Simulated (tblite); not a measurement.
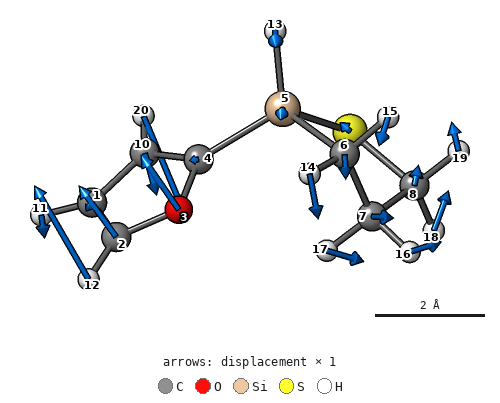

A relaxation of C7H10OSSi. The starting structure is drawn; blue arrows show the displacements, at their true length. The two geometries are superimposed by the best rigid fit.

Style: ball-and-stick. Shown from a free direction.

All numbers below come from GFN2-xTB geometry optimisation, gas phase (tblite). 

Q: What happened in the run?

A: After 188 geometry steps the energy has fallen by 12.5 kcal/mol. The atom that moves furthest after the best rigid fit is an H atom (2.03 Å). Largest moves by element: H 2.03 Å, O 1.26 Å, C 1.19 Å, Si 0.33 Å, S 0.28 Å. Some distances before and after: C–Si 1.815 → 1.865 Å, C–O 1.308 → 1.356 Å, C–O 1.295 → 1.339 Å, C–H 1.122 → 1.088 Å. Bond angles that change, for instance: O–C–H 126.2° → 117.3°, O–C–Si 125.4° → 117.2°, Si–C–C 126.5° → 133.5°. Groups turn about C–Si by about 70°. Cost: 3.3 s on 1 thread of Arm Neoverse N1, on a shared host.
